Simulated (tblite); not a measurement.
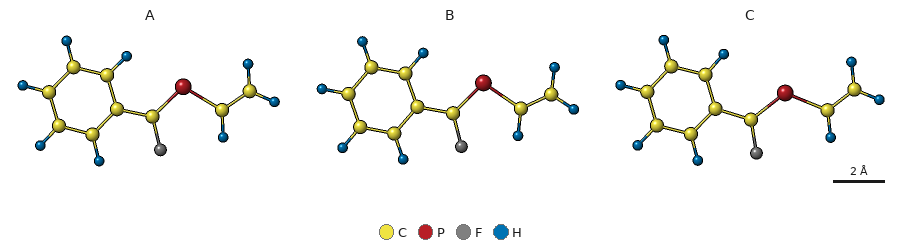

3 geometries from one relaxation of C$_{9}$H$_{8}$FP, in shuffled order. A ball-and-stick model, seen face on.

Level of theory: tblite 0.8.0, GFN2-xTB geometry optimisation, gas phase. 

**Put them in the order of the run, from the start to the converged end.**

C, A, B. They are steps 0, 10, 46, at +11.2 kcal/mol, +1.61 kcal/mol relative to the last. An H atom moves most after the best rigid fit: 0.51 Å. By element the largest moves are H 0.51 Å, P 0.40 Å, F 0.33 Å, C 0.27 Å. Some distances before and after: C–C 1.483 → 1.443 Å, C–C 1.401 → 1.378 Å, C–P 1.720 → 1.702 Å, C–C 1.346 → 1.329 Å. Bond angles that change, for instance: C–P–C 120.2° → 101.0°, C–C–C 117.3° → 120.9°, C–C–C 123.5° → 120.3°. The energy falls by 11.2 kcal/mol in 46 geometry steps. Cost: 0.43 s on 1 thread of Arm Neoverse V1 (shared host).
